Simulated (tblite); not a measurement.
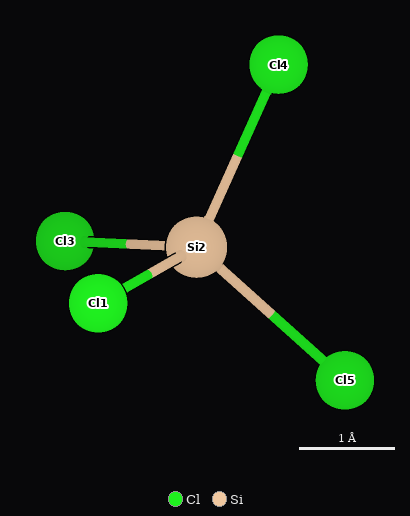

The starting structure (ball-and-stick view, seen at a tilt; atoms are numbered from 1 in the order of the input).

Geometry relaxation, with input and output: SiCl4

System: SiCl4.
Method: GFN2-xTB geometry optimisation, gas phase (tblite 0.8.0).

Output
```
step      E/eV     max force
  0    -546.26876    1.582
  1    -546.39084    1.380
  2    -546.57337    1.092
  3    -546.65501    0.305
  4    -546.66307    0.064
  5    -546.66329    0.027
  6    -546.66332    0.026
  7    -546.66372    0.030
  8    -546.66375    0.022
  9    -546.66377    0.010
 10    -546.66378    0.012
 11    -546.66379    0.018
 12    -546.66381    0.017
 13    -546.66382    0.008
 14    -546.66382    0.002
```

Trajectory as extended XYZ (Å, eV, eV/Å), 15 frames, from step=0 to step=14
```
5
Properties=species:S:1:pos:R:3:forces:R:3 step=0 energy=-546.26876
Cl   -1.0713   -0.3594    0.7495    0.3930  -0.3750  -1.3510
Si   -0.5257   -0.9201   -1.2207    0.0420  -0.0850  -0.0570
Cl   -1.9423   -2.3427   -1.9425    1.0250   1.0070   0.5060
Cl   -0.5206    0.7795   -2.4951   -0.0080  -1.1760   0.8940
Cl    1.4341   -1.7845   -1.2185   -1.4520   0.6280   0.0080
5
Properties=species:S:1:pos:R:3:forces:R:3 step=1 energy=-546.39084
Cl   -1.0657   -0.3647    0.7302    0.3430  -0.3230  -1.1670
Si   -0.5251   -0.9213   -1.2215    0.0410  -0.0770  -0.0500
Cl   -1.9277   -2.3283   -1.9352    0.8910   0.8700   0.4360
Cl   -0.5207    0.7627   -2.4823   -0.0080  -1.0160   0.7730
Cl    1.4134   -1.7755   -1.2184   -1.2670   0.5450   0.0080
5
Properties=species:S:1:pos:R:3:forces:R:3 step=2 energy=-546.57337
Cl   -1.0289   -0.3993    0.6050   -0.2110   0.2610   0.8530
Si   -0.5207   -0.9296   -1.2269   -0.0770   0.1280   0.0830
Cl   -1.8320   -2.2350   -1.8885   -0.6940  -0.7260  -0.3780
Cl   -0.5215    0.6537   -2.3993   -0.0100   0.7940  -0.5750
Cl    1.2774   -1.7170   -1.2175    0.9910  -0.4570   0.0170
5
Properties=species:S:1:pos:R:3:forces:R:3 step=3 energy=-546.65501
Cl   -1.0445   -0.3841    0.6593    0.0860  -0.0540  -0.2310
Si   -0.5230   -0.9254   -1.2242    0.0130  -0.0220  -0.0120
Cl   -1.8739   -2.2762   -1.9092    0.1930   0.1640   0.0750
Cl   -0.5213    0.7014   -2.4354   -0.0070  -0.1950   0.1580
Cl    1.3370   -1.7428   -1.2177   -0.2850   0.1070   0.0100
5
Properties=species:S:1:pos:R:3:forces:R:3 step=4 energy=-546.66307
Cl   -1.0409   -0.3871    0.6479    0.0310   0.0030  -0.0330
Si   -0.5226   -0.9261   -1.2246   -0.0010  -0.0020  -0.0020
Cl   -1.8650   -2.2679   -1.9052    0.0400   0.0110  -0.0030
Cl   -0.5215    0.6917   -2.4278   -0.0080  -0.0200   0.0270
Cl    1.3243   -1.7376   -1.2175   -0.0630   0.0090   0.0100
5
Properties=species:S:1:pos:R:3:forces:R:3 step=5 energy=-546.66329
Cl   -1.0399   -0.3875    0.6458    0.0200   0.0130   0.0050
Si   -0.5226   -0.9263   -1.2247   -0.0070   0.0020  -0.0010
Cl   -1.8632   -2.2666   -1.9047    0.0110  -0.0180  -0.0170
Cl   -0.5216    0.6900   -2.4263   -0.0080   0.0130   0.0030
Cl    1.3216   -1.7367   -1.2173   -0.0160  -0.0110   0.0100
5
Properties=species:S:1:pos:R:3:forces:R:3 step=6 energy=-546.66332
Cl   -1.0396   -0.3873    0.6458    0.0190   0.0130   0.0060
Si   -0.5227   -0.9262   -1.2247   -0.0080   0.0030  -0.0020
Cl   -1.8630   -2.2668   -1.9049    0.0100  -0.0170  -0.0170
Cl   -0.5217    0.6901   -2.4262   -0.0080   0.0130   0.0020
Cl    1.3212   -1.7369   -1.2171   -0.0130  -0.0120   0.0100
5
Properties=species:S:1:pos:R:3:forces:R:3 step=7 energy=-546.66372
Cl   -1.0318   -0.3824    0.6468   -0.0010   0.0080   0.0030
Si   -0.5254   -0.9254   -1.2253   -0.0230   0.0070  -0.0120
Cl   -1.8580   -2.2725   -1.9109    0.0090   0.0080  -0.0010
Cl   -0.5249    0.6940   -2.4245   -0.0100  -0.0050   0.0080
Cl    1.3144   -1.7407   -1.2133    0.0240  -0.0180   0.0020
5
Properties=species:S:1:pos:R:3:forces:R:3 step=8 energy=-546.66375
Cl   -1.0310   -0.3818    0.6470   -0.0020   0.0060   0.0000
Si   -0.5261   -0.9251   -1.2256   -0.0130   0.0040  -0.0080
Cl   -1.8573   -2.2731   -1.9117    0.0070   0.0090   0.0000
Cl   -0.5254    0.6944   -2.4242   -0.0100  -0.0060   0.0070
Cl    1.3140   -1.7415   -1.2128    0.0170  -0.0140   0.0010
5
Properties=species:S:1:pos:R:3:forces:R:3 step=9 energy=-546.66377
Cl   -1.0302   -0.3809    0.6472   -0.0030   0.0040  -0.0040
Si   -0.5269   -0.9249   -1.2259    0.0070  -0.0020   0.0020
Cl   -1.8565   -2.2735   -1.9124    0.0020   0.0060  -0.0010
Cl   -0.5261    0.6947   -2.4237   -0.0090  -0.0020   0.0040
Cl    1.3140   -1.7425   -1.2123    0.0030  -0.0060   0.0000
5
Properties=species:S:1:pos:R:3:forces:R:3 step=10 energy=-546.66378
Cl   -1.0302   -0.3808    0.6471   -0.0030   0.0040  -0.0040
Si   -0.5269   -0.9249   -1.2260    0.0110  -0.0030   0.0040
Cl   -1.8564   -2.2733   -1.9125    0.0000   0.0040  -0.0020
Cl   -0.5263    0.6946   -2.4236   -0.0080   0.0000   0.0020
Cl    1.3141   -1.7427   -1.2123    0.0000  -0.0040   0.0000
5
Properties=species:S:1:pos:R:3:forces:R:3 step=11 energy=-546.66379
Cl   -1.0303   -0.3803    0.6468   -0.0020   0.0030  -0.0020
Si   -0.5267   -0.9250   -1.2260    0.0160  -0.0050   0.0070
Cl   -1.8560   -2.2728   -1.9127   -0.0030  -0.0010  -0.0040
Cl   -0.5272    0.6944   -2.4232   -0.0060   0.0040  -0.0010
Cl    1.3145   -1.7435   -1.2122   -0.0050  -0.0010   0.0000
5
Properties=species:S:1:pos:R:3:forces:R:3 step=12 energy=-546.66381
Cl   -1.0304   -0.3796    0.6465   -0.0010   0.0020  -0.0010
Si   -0.5261   -0.9251   -1.2258    0.0150  -0.0040   0.0070
Cl   -1.8556   -2.2724   -1.9131   -0.0050  -0.0040  -0.0030
Cl   -0.5283    0.6944   -2.4227   -0.0030   0.0050  -0.0030
Cl    1.3148   -1.7444   -1.2121   -0.0060   0.0010   0.0000
5
Properties=species:S:1:pos:R:3:forces:R:3 step=13 energy=-546.66382
Cl   -1.0305   -0.3789    0.6463    0.0000   0.0000   0.0000
Si   -0.5254   -0.9253   -1.2256    0.0070  -0.0020   0.0040
Cl   -1.8554   -2.2721   -1.9136   -0.0030  -0.0030  -0.0020
Cl   -0.5294    0.6945   -2.4224    0.0000   0.0030  -0.0020
Cl    1.3149   -1.7452   -1.2119   -0.0040   0.0010   0.0000
5
Properties=species:S:1:pos:R:3:forces:R:3 step=14 energy=-546.66382
Cl   -1.0304   -0.3788    0.6462    0.0000   0.0000   0.0000
Si   -0.5251   -0.9254   -1.2255    0.0010   0.0000   0.0010
Cl   -1.8553   -2.2722   -1.9138   -0.0010  -0.0010   0.0000
Cl   -0.5296    0.6946   -2.4223    0.0000   0.0010  -0.0010
Cl    1.3148   -1.7453   -1.2119   -0.0010   0.0010   0.0000
```

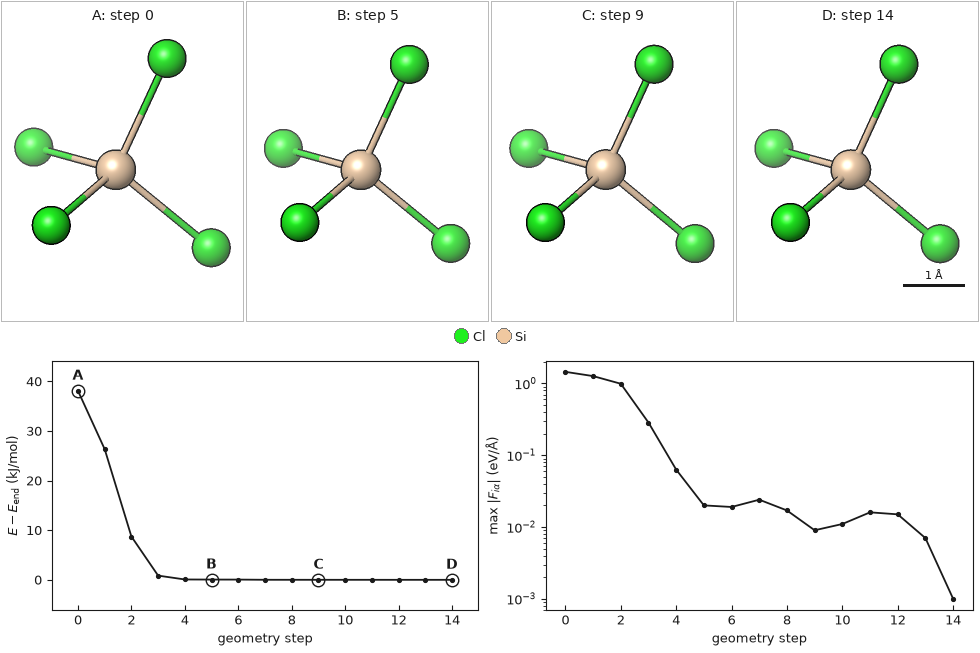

Frames of the relaxation (ball-and-stick view, seen on its broad side) above the curves, on which the letters mark them (steps are counted from 0).

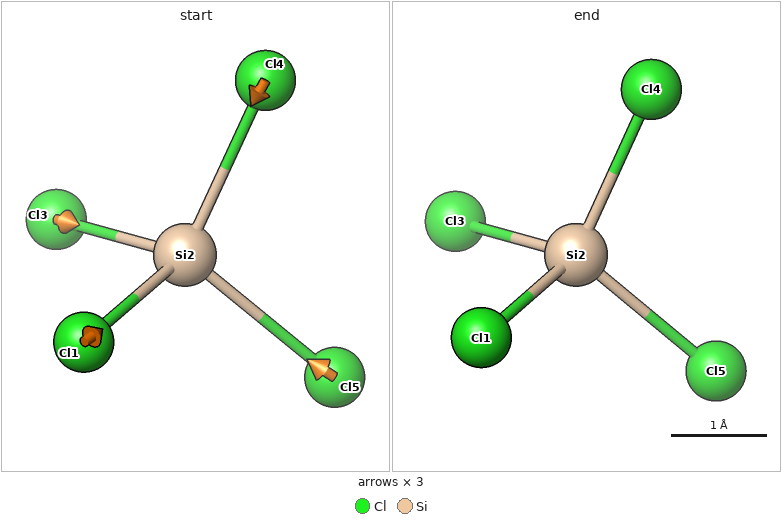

Before (left) and after (right) the relaxation, at one scale (ball-and-stick view, seen on its broad side). The orange arrows give the displacements, magnified 3 times. Cl5 moves most after the best rigid fit: 0.13 Å. By element the largest moves are Cl 0.13 Å, Si 0.01 Å. Among the contacts that change: Si2–Cl5 2.142 → 2.014 Å, Si2–Cl3 2.133 → 2.014 Å, Cl1–Si2 2.120 → 2.014 Å. After 14 geometry steps the energy has fallen by 38.1 kJ/mol. The largest force component goes from 1.5 to 0.001 eV/Å. (Atoms are counted from 1 in the order of the input.)

The run was set up as follows.

The input
```
{"job": {"kind": "relax", "xc": "GFN2-xTB", "basis": "xTB"}, "charge": 0, "multiplicity": 1}
Cl    -1.071288    -0.359362     0.749533
Si    -0.525695    -0.920097    -1.220724
Cl    -1.942312    -2.342717    -1.942451
Cl    -0.520604     0.779536    -2.495059
Cl     1.434149    -1.784465    -1.218501
```

The first line tells a small driver script what to run in tblite; the rest is the geometry in Å.

Launch command:
```bash
OMP_NUM_THREADS=1 python <driver script> task.json out
```

Key numbers

```tsv
quantity	value
outcome	converged
total energy	−546.6638 eV
hardware	1 CPU thread, shared host
peak memory	0.18 GiB
```

The GFN2-xTB geometry optimisation behind this (5 atoms in its input) needed 0.45 s of wall time on one thread of Arm Neoverse N1. The machine was shared with other jobs, which can slow a run.
